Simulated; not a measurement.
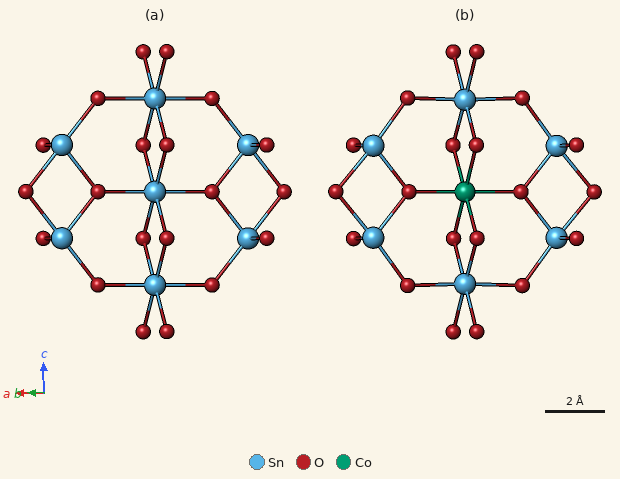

Left: perfect SnO2. Right: the same region with one point defect, after relaxing the atoms in a supercell of 72 sites. Style: ball-and-stick. Shown: the atoms within 5.4 Å of one point, in a slice 4.2 Å thick across the line of sight, from a free direction.

These are results of an electronic-structure code, DFT, PBEsol, PAW, plane waves, not measurements. Settings: plane-wave cutoff 420 eV; k-point mesh 1 × 1 × 1; mesh shifted by (0.25, 0.25, 0.25); collinear spin. Fermi-Dirac smearing of 0.01 eV. A uniform background neutralises the charged cell. The axes drawn are those of the host's conventional cell.

**Which defect is it?**

A tin atom is replaced by cobalt.

The charge state of the cell is −2.

**What does the relaxation do around it?**

In the host the Sn atom has 6 O at 2.07 Å; the Co atom ends with 6 O at 2.03 to 2.07 Å. Of the host's atoms, a tin atom moves furthest from its site, by 0.06 Å. The cell's net moment is 3.01 μB.

Limits of the set-up: the cell is charged, on a uniform background, and energies carry no finite-size correction.

The PBEsol relaxation behind this (72 atoms in its input) took 17 s (wall time) on one NVIDIA GB300 GPU, with 8 threads of Arm Neoverse V2. Launch command: `dft run in.yaml --threads 8 --pin off --max-ram 118750MiB --runs-dir r --events-out ev --progress --plain --backend cuda --devices 0,`. The machine was shared, so the time is rough. The program was a development build.
